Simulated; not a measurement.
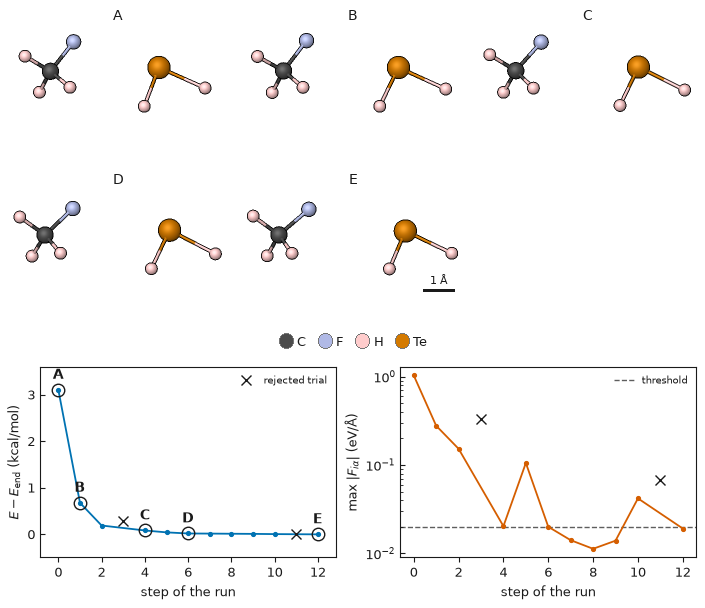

Frames of a relaxation of CH5FTe, marked on the history of the run. The picture is a ball-and-stick view, seen from a free direction.

The run prepares the start of a later molecular dynamics calculation, from a guessed geometry.

Method: RKS revPBE/def2-SVP. Set-up: no spin polarisation; force threshold 0.02 eV/Å; at most 40 steps.

Describe the path.

Answer. After 10 accepted moves (12 points after the start) the energy has fallen by 3.10 kcal/mol. Largest force component: 1 eV/Å at the start, 0.019 eV/Å at the end. The line search rejected the trial steps at points 3, 11 of the run, counted from 0. The forces were under the threshold at step 7 (counted from 0), but the run went on from there. An H atom moves most after the best rigid fit: 0.46 Å. By element the largest moves are H 0.46 Å, Te 0.38 Å, C 0.22 Å, F 0.17 Å. Among the contacts that change: F–Te 2.951 → 3.308 Å, H–Te 1.649 → 1.685 Å, C–H 1.089 → 1.113 Å, C–F 1.370 → 1.390 Å. Among the angles between lasting bonds that change: H–Te–H 87.0° → 89.6°, F–C–H 107.8° → 109.9°. Cost: 8.7 s on 1 thread of Intel(R) Xeon(R) 6975P-C (Granite Rapids), with other jobs on the host, peak memory 0.14 GiB. From step 0 to 1: an H atom moves most (0.19 Å), energy −2.43 kcal/mol. From step 1 to 4: an H atom moves most (0.18 Å), energy −0.59 kcal/mol. From step 4 to 6: an H atom moves most (0.10 Å), energy −0.06 kcal/mol. From step 6 to 12: an H atom moves most (0.13 Å), energy −0.02 kcal/mol.

```tsv
step	E − E(0), kcal/mol	largest force component, eV/Å	note
0	0.00	1.0321	
1	-2.43	0.2784	
2	-2.91	0.1528	
3	-2.82	0.3331	rejected
4	-3.02	0.0204	
5	-3.06	0.1055	
6	-3.09	0.0200	
7	-3.09	0.0141	
8	-3.09	0.0113	
9	-3.09	0.0140	
10	-3.10	0.0420	
11	-3.09	0.0669	rejected
12	-3.10	0.0191
```

Limits of the set-up: the start holds two separate molecules, 2.7 Å apart at their closest, whose relative position is a soft coordinate and is computed without a dispersion correction.
